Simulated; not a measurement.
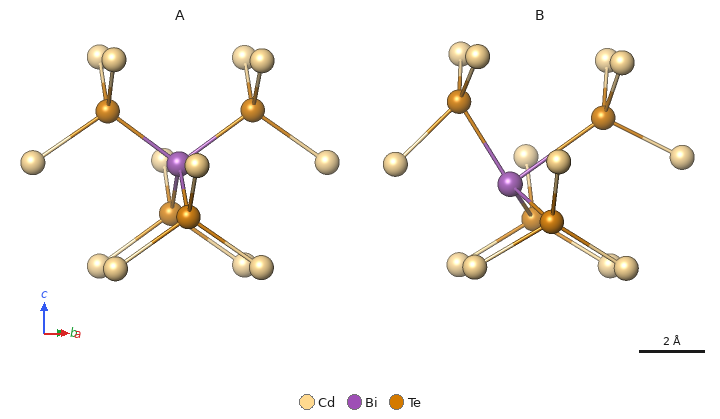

Two geometries of a defect cell of composition Cd$_{31}$BiTe$_{32}$ (cell charge −1), drawn at one scale. One is the start of a relaxation, the other its converged end. A ball-and-stick model of the atoms within 5.0 Å of the atom that moves most (axes of the cell of the calculation (origin shifted)), seen from a free direction.

Level of theory: DFT, PBEsol, PAW, plane waves. Settings: plane-wave cutoff 420 eV; k-point mesh 1 × 1 × 1; mesh shifted by (0.25, 0.25, 0.25); no spin polarisation; atoms relaxed in a fixed cell; force threshold 0.03 eV/Å; at most 80 steps.

Which of the two is the end point?

Structure B is the relaxed one. After 9 geometry steps the energy has fallen by 1.476 eV per cell of the calculation. The largest force component goes from 1.2 to 0.02 eV/Å. The largest move is that of the Bi atom, 1.10 Å along [−1 −1 −1]. By element the largest moves are Bi 1.10 Å, Te 0.40 Å, Cd 0.23 Å. The cell stays as it was. Among the contacts that change: Bi–Te 2.850 → 3.576 Å, Bi–Te 2.784 → 3.035 Å, Bi–Te 2.821 → 3.035 Å, Cd–Te 2.860 → 2.769 Å. Bond angles that change, for instance: Cd–Te–Bi 108.5° → 77.6°, Cd–Te–Cd 110.7° → 99.5°, Cd–Te–Cd 109.8° → 99.5°. Cost: 12 s on 1 × NVIDIA GB200 with 8 threads of Arm Neoverse-V2, peak memory 2.3 GiB.

Limits of the set-up: the cell is charged, on a uniform background, and energies carry no finite-size correction.
